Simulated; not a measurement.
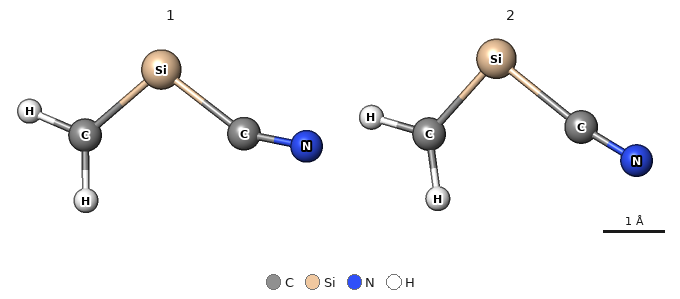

Two geometries of C2H2NSi (charge −1), drawn at one scale. One is the start of a relaxation, the other its converged end. The picture is a ball-and-stick view, seen at a tilt.

The calculation used RKS PBE0-D4/def2-TZVPD. (force threshold 0.005 eV/Å; at most 200 steps)

Which of the two is the end point?

Structure 2 is the relaxed one. The atom that moves furthest after the best rigid fit is the N atom (0.30 Å). By element the largest moves are N 0.30 Å, H 0.22 Å, Si 0.20 Å, C 0.12 Å. Some distances before and after: C–Si 1.855 → 1.928 Å, C–Si 1.767 → 1.752 Å, C–N 1.167 → 1.161 Å. Bond angles that change, for instance: Si–C–N 155.2° → 172.7°, C–Si–C 106.6° → 98.1°. The energy falls by 3.32 kcal/mol in 6 accepted moves (9 points after the start). The largest force component goes from 1.3 to 0.0047 eV/Å. The line search rejected the trial steps at points 3, 5, 8 of the run, counted from 0. The run took 25 s on 2 threads of Intel Xeon 6975P-C (shared host).
